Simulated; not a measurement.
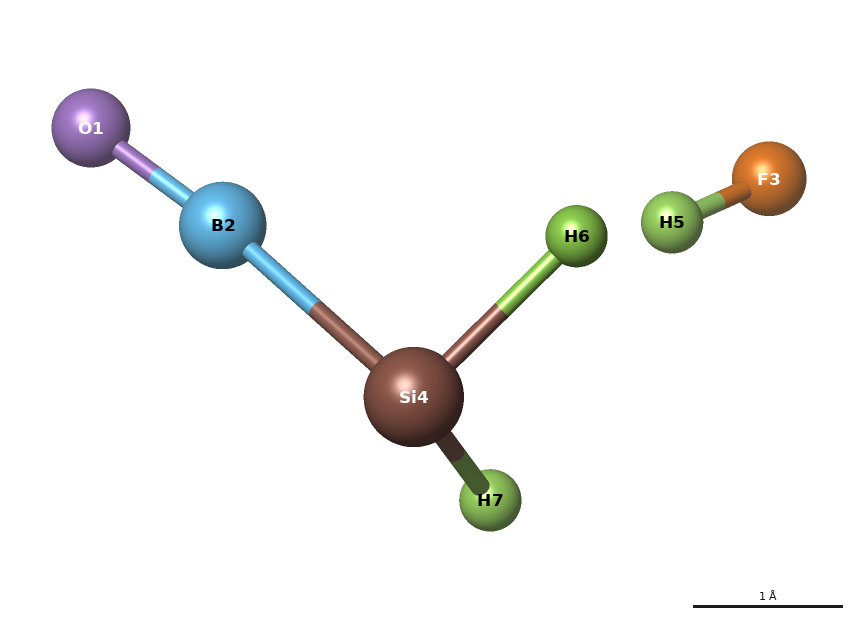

The atoms are numbered. State: charge −1, singlet. The geometry was computed by an optimisation with PBE0-D4/def2-TZVPD. No frequency run is at hand to confirm it as a minimum.

What are the angles O1–B2–Si4, B2–Si4–H6, B2–Si4–H7, H6–Si4–H7?

```csv
angle,degrees
O1–B2–Si4,172.8
B2–Si4–H6,93.2
B2–Si4–H7,93.3
H6–Si4–H7,95.0
```

The PBE0-D4/def2-TZVPD run behind this (7 atoms in its input) took 44 s on 2 threads of Arm Neoverse V2. The host was shared, so the time is rough. The program was a development build.
